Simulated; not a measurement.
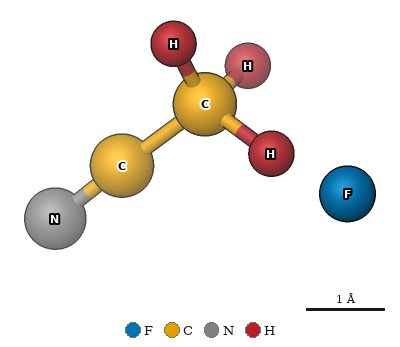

C2H3FN (charge −1), before the relaxation. Style: ball-and-stick. Shown at a tilt.

The calculation used an electronic-structure code, RKS PBE0-D4/def2-TZVPD.

Input
```yaml
crystal:
  periodic: [false, false, false]
  atoms:
    - {symbol: F, position_ang: [-0.989442, 1.278114, -1.798347]}
    - {symbol: C, position_ang: [-0.094177, 0.160989, 0.358270]}
    - {symbol: C, position_ang: [0.724158, -1.014515, 0.248086]}
    - {symbol: N, position_ang: [1.392294, -1.977580, 0.115517]}
    - {symbol: H, position_ang: [-1.007080, -0.063195, 0.946822]}
    - {symbol: H, position_ang: [0.465953, 0.969587, 0.870597]}
    - {symbol: H, position_ang: [-0.491708, 0.646601, -0.740847]}
basis:
  gaussian: {orbitals: def2-TZVPD}
total_charge: -1
hamiltonian: {xc: pbe0, dispersion: d4}
relax: {f_tol: 0.005, max_steps: 200}
```

Command:
```bash
dft run in.yaml --threads 4 --pin off --events-out ev --progress --plain --max-ram 9574MiB
```

What does the optimiser find from here?

Answer. After 6 geometry steps the energy has fallen by 0.90 kcal/mol. Largest force component: 1.9 eV/Å at the start, 0.0045 eV/Å at the end. N4 moves most after the best rigid fit: 0.038 Å. Largest moves by element: N 0.038 Å, F 0.033 Å, C 0.020 Å, H 0.016 Å. Among the contacts that change: C3–N4 1.180 → 1.158 Å, C2–H7 1.266 → 1.249 Å, C2–H5 1.109 → 1.094 Å, C2–C3 1.437 → 1.430 Å. Cost: 12 s on 4 threads of Arm Neoverse V1, on a shared host.

History of the run:

```json
{"step": "0", "E − E(0), kcal/mol": "0.00", "largest force component, eV/Å": "1.9147"}
{"step": "1", "E − E(0), kcal/mol": "-0.88", "largest force component, eV/Å": "0.1201"}
{"step": "2", "E − E(0), kcal/mol": "-0.90", "largest force component, eV/Å": "0.0342"}
{"step": "3", "E − E(0), kcal/mol": "-0.90", "largest force component, eV/Å": "0.0247"}
{"step": "4", "E − E(0), kcal/mol": "-0.90", "largest force component, eV/Å": "0.0062"}
{"step": "5", "E − E(0), kcal/mol": "-0.90", "largest force component, eV/Å": "0.0053"}
{"step": "6", "E − E(0), kcal/mol": "-0.90", "largest force component, eV/Å": "0.0045"}
```

Final geometry:

```xyz
7

F    -0.9707    1.2520   -1.7929
C    -0.0990    0.1677    0.3593
C     0.7146   -1.0018    0.2362
N     1.3709   -1.9475    0.1076
H    -0.9916   -0.0660    0.9470
H     0.4634    0.9540    0.8715
H    -0.4876    0.6416   -0.7285
```
